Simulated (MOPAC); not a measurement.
# CrNCl3 (SMILES [N]#[Cr]([Cl])([Cl])[Cl]) at 3 levels

Wanted: a comparison of 3 runs (PM6, PM6-D3H4, PM7) of CrNCl3. 

Program for the calculation: MOPAC 23.2.5.

5 further runs of the same task are left out: 1 that didn't finish, 4 set aside as unsound or not needed.

**1. The system as given**

The species is CrNCl3 (5 atoms), meant as a singlet with charge 0. As SMILES, `[N]#[Cr]([Cl])([Cl])[Cl]`. Geometry: a GFN2-xTB relaxation, a rough one for these elements and not checked as a minimum.

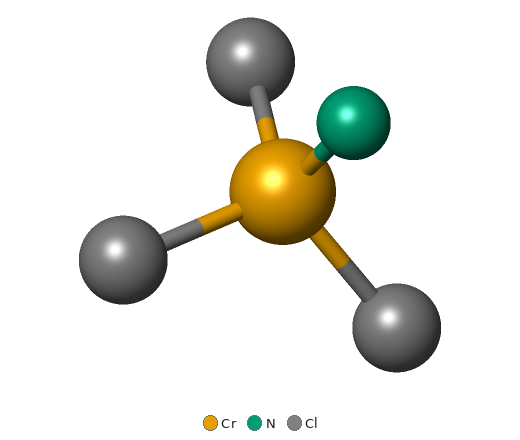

The structure, seen from a chosen angle (chromium amber, nitrogen teal, chlorine grey).

**2. Energy and forces at PM6 (run 1)**

The input, calc.mop:

```
PM6 1SCF BONDS GRADIENTS DISP AUX(PRECISION=6) THREADS=1
CrNCl3, PM6

Cr     0.000210 1    -0.000400 1     0.030630 1
N      0.007400 1    -0.014000 1     1.649530 1
Cl     1.960780 1     0.009520 1    -0.569020 1
Cl    -0.988030 1     1.702550 1    -0.541040 1
Cl    -0.980370 1    -1.697670 1    -0.570100 1
```

Started as:

```console
$ mopac calc.mop
```

calc.out:

```text
MOPAC v23.2.5
PM6 CALCULATION RESULTS
[...]
           Empirical Formula: N Cr Cl3  =     5 atoms
      MOLECULAR POINT GROUP   :   C3v
[...]
     SCF FIELD WAS ACHIEVED
[...]
                              SUM =        -33.89852 KCAL/MOL = FINAL HEAT OF FORMATION
          TOTAL ENERGY            =      -1133.66547 EV
          ELECTRONIC ENERGY       =      -3122.92992 EV
          CORE-CORE REPULSION     =       1989.26445 EV
          COSMO AREA              =        136.80 SQUARE ANGSTROMS
          COSMO VOLUME            =        129.77 CUBIC ANGSTROMS
          GRADIENT NORM           =         89.95957          =       40.23114 PER ATOM
          IONIZATION POTENTIAL    =         10.550462 EV
          HOMO LUMO ENERGIES (EV) =        -10.550 -1.697
          NO. OF FILLED LEVELS    =         16
          MOLECULAR WEIGHT        =        172.3617         POINT GROUP:  C3v
[...]
                             CARTESIAN COORDINATES
   1   Cr        0.000210000    -0.000400000     0.030630000
   2    N        0.007400000    -0.014000000     1.649530000
   3   Cl        1.960780000     0.009520000    -0.569020000
   4   Cl       -0.988030000     1.702550000    -0.541040000
   5   Cl       -0.980370000    -1.697670000    -0.570100000
           Empirical Formula: N Cr Cl3  =     5 atoms
      MOLECULAR POINT GROUP   :   C3v
[...]
              NET ATOMIC CHARGES AND DIPOLE CONTRIBUTIONS
  ATOM NO.   TYPE          CHARGE      No. of ELECS.   s-Pop       p-Pop       d-Pop
    1         Cr           0.662117        5.3379     0.43586     0.29006     4.61196
    2          N          -0.173795        5.1738     1.85050     3.32330
    3         Cl          -0.162842        7.1628     1.99595     5.16478     0.00211
    4         Cl          -0.162727        7.1627     1.99595     5.16467     0.00211
    5         Cl          -0.162753        7.1628     1.99595     5.16469     0.00211
 DIPOLE           X         Y         Z       TOTAL
 POINT-CHG.    -0.001    -0.001     0.034     0.034
 HYBRID        -0.007     0.013    -1.581     1.581
 SUM           -0.007     0.013    -1.546     1.547
[...]
 * JOB ENDED NORMALLY *
[...]
```

Run time: 0.06 s. Hardware: 1 thread of AMD EPYC 7R43 (Zen 3), shared host.

**3. Energy and gradient at PM6-D3H4 (run 2)**

The input, input.mop:

```
PM6-D3H4 1SCF BONDS GRADIENTS DISP THREADS=1 AUX(PRECISION=6)
Cl3CrN charge 0

Cr     0.000210 1    -0.000400 1     0.030630 1
N      0.007400 1    -0.014000 1     1.649530 1
Cl     1.960780 1     0.009520 1    -0.569020 1
Cl    -0.988030 1     1.702550 1    -0.541040 1
Cl    -0.980370 1    -1.697670 1    -0.570100 1
```

Started as:

```console
$ mopac input.mop
```

input.out:

```text
MOPAC v23.2.5
PM6-D3H4 CALCULATION RESULTS
[...]
           Empirical Formula: N Cr Cl3  =     5 atoms
      MOLECULAR POINT GROUP   :   C3v
[...]
     SCF FIELD WAS ACHIEVED
[...]
                              SUM =        -34.00106 KCAL/MOL = FINAL HEAT OF FORMATION
          TOTAL ENERGY            =      -1133.66547 EV
          ELECTRONIC ENERGY       =      -3122.92992 EV
          CORE-CORE REPULSION     =       1989.26445 EV
          COSMO AREA              =        136.80 SQUARE ANGSTROMS
          COSMO VOLUME            =        129.77 CUBIC ANGSTROMS
          GRADIENT NORM           =         89.60188          =       40.07118 PER ATOM
          IONIZATION POTENTIAL    =         10.550462 EV
          HOMO LUMO ENERGIES (EV) =        -10.550 -1.697
          NO. OF FILLED LEVELS    =         16
          MOLECULAR WEIGHT        =        172.3617         POINT GROUP:  C3v
[...]
                             CARTESIAN COORDINATES
   1   Cr        0.000210000    -0.000400000     0.030630000
   2    N        0.007400000    -0.014000000     1.649530000
   3   Cl        1.960780000     0.009520000    -0.569020000
   4   Cl       -0.988030000     1.702550000    -0.541040000
   5   Cl       -0.980370000    -1.697670000    -0.570100000
           Empirical Formula: N Cr Cl3  =     5 atoms
      MOLECULAR POINT GROUP   :   C3v
[...]
              NET ATOMIC CHARGES AND DIPOLE CONTRIBUTIONS
  ATOM NO.   TYPE          CHARGE      No. of ELECS.   s-Pop       p-Pop       d-Pop
    1         Cr           0.662117        5.3379     0.43586     0.29006     4.61196
    2          N          -0.173795        5.1738     1.85050     3.32330
    3         Cl          -0.162842        7.1628     1.99595     5.16478     0.00211
    4         Cl          -0.162727        7.1627     1.99595     5.16467     0.00211
    5         Cl          -0.162753        7.1628     1.99595     5.16469     0.00211
 DIPOLE           X         Y         Z       TOTAL
 POINT-CHG.    -0.001    -0.001     0.034     0.034
 HYBRID        -0.007     0.013    -1.581     1.581
 SUM           -0.007     0.013    -1.546     1.547
[...]
 * JOB ENDED NORMALLY *
[...]
```

It took 0.08 s on 1 thread of AMD EPYC 7R43 (Zen 3), shared host.

**4. Energy and forces at PM7 (run 3)**

The input, job.mop:

```
PM7 1SCF DISP GRADIENTS BONDS AUX(PRECISION=9) THREADS=1
CrNCl3, PM7

Cr 0.000210 1 -0.000400 1 0.030630 1
N 0.007400 1 -0.014000 1 1.649530 1
Cl 1.960780 1 0.009520 1 -0.569020 1
Cl -0.988030 1 1.702550 1 -0.541040 1
Cl -0.980370 1 -1.697670 1 -0.570100 1
```

Started as:

```console
$ mopac job.mop
```

job.out:

```text
MOPAC v23.2.5
PM7 CALCULATION RESULTS
[...]
           Empirical Formula: N Cr Cl3  =     5 atoms
      MOLECULAR POINT GROUP   :   C3v
[...]
     SCF FIELD WAS ACHIEVED
[...]
                              SUM =        -64.52537 KCAL/MOL = FINAL HEAT OF FORMATION
          TOTAL ENERGY            =      -1259.01796 EV
          ELECTRONIC ENERGY       =      -3308.82382 EV
          CORE-CORE REPULSION     =       2049.80586 EV
          COSMO AREA              =        136.80 SQUARE ANGSTROMS
          COSMO VOLUME            =        129.77 CUBIC ANGSTROMS
          GRADIENT NORM           =        170.58940          =       76.28990 PER ATOM
          IONIZATION POTENTIAL    =         11.156182 EV
          HOMO LUMO ENERGIES (EV) =        -11.156 -1.788
          NO. OF FILLED LEVELS    =         16
          MOLECULAR WEIGHT        =        172.3617         POINT GROUP:  C3v
[...]
                             CARTESIAN COORDINATES
   1   Cr        0.000210000    -0.000400000     0.030630000
   2    N        0.007400000    -0.014000000     1.649530000
   3   Cl        1.960780000     0.009520000    -0.569020000
   4   Cl       -0.988030000     1.702550000    -0.541040000
   5   Cl       -0.980370000    -1.697670000    -0.570100000
           Empirical Formula: N Cr Cl3  =     5 atoms
      MOLECULAR POINT GROUP   :   C3v
[...]
              NET ATOMIC CHARGES AND DIPOLE CONTRIBUTIONS
  ATOM NO.   TYPE          CHARGE      No. of ELECS.   s-Pop       p-Pop       d-Pop
    1         Cr           0.560372        5.4396     0.51091     0.02317     4.90554
    2          N          -0.259837        5.2598     1.81471     3.44513
    3         Cl          -0.100263        7.1003     1.97778     5.11844     0.00404
    4         Cl          -0.100104        7.1001     1.97778     5.11828     0.00405
    5         Cl          -0.100169        7.1002     1.97778     5.11835     0.00405
 DIPOLE           X         Y         Z       TOTAL
 POINT-CHG.    -0.006     0.010    -1.168     1.168
 HYBRID        -0.003     0.006    -0.783     0.783
 SUM           -0.009     0.016    -1.951     1.951
[...]
 * JOB ENDED NORMALLY *
[...]
```

It took 0.97 s on 1 thread of AMD EPYC 7R43 (Zen 3), shared host.

**5. All runs side by side**

| run | level | heat of formation (kcal/mol) | dipole moment (D) | HOMO energy (eV) | LUMO energy (eV) | wall time |
| --- | --- | --- | --- | --- | --- | --- |
| 1 | PM6 | -33.90 | 1.55 | -10.55 | -1.70 | 0.06 s |
| 2 | PM6-D3H4 | -34.00 | 1.55 | -10.55 | -1.70 | 0.08 s |
| 3 | PM7 | -64.53 | 1.95 | -11.16 | -1.79 | 0.97 s |

**6. Results**

| quantity | value |
| --- | --- |
| run 3: total energy | -46.26806 Eh |
| run 3: dipole moment | 1.95 D |
| run 3: HOMO energy | -11.16 eV |
| run 3: LUMO energy | -1.79 eV |
| run 3: HOMO–LUMO gap | 9.37 eV |
| run 3: dispersion energy | -1.40 kJ/mol |
| run 3: heat of formation at this unrelaxed shape | -64.5 kcal/mol |
| run 3: largest force on an atom | 5.335 eV/Å |

In words: The dipole moment (its size) runs from 1.55 D (PM6) to 1.95 D (PM7). The HOMO–LUMO gap runs from 8.85 eV (PM6) to 9.37 eV (PM7). Force-field and semi-empirical energies have zeros of their own, so their totals don't compare. All runs together took 1.1 s, the longest 0.97 s.
